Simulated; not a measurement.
# WGe₂P₄ bilayer: how its atoms lie

WGe₂P₄ bilayer; a = 3.496 Å in the plane. The picture shows the structure after relaxing cell and atoms with PBE with D4 dispersion.

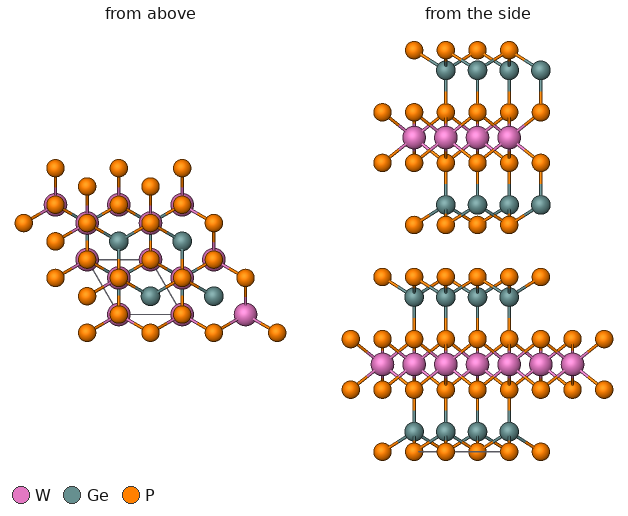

Two layers lie on one another. The gap between them, from the highest nuclei of one to the lowest of the next, measures 2.87 Å, and no bonds cross it. The closest atoms on its two sides are 3.51 Å apart. Each W has six P neighbours, 2.45 Å away, at the corners of a trigonal prism. Seen from above, the lower neighbours of W hide right under the upper ones, as in any trigonal prism that stands upright.

The run (cell relaxation, PBE-D4, Ge2P4W, 14 atoms, k-mesh 12×12×1, cutoff 420 eV) took 7.7 min on 4 threads of Intel Xeon Platinum 8488C (Sapphire Rapids), shared host.
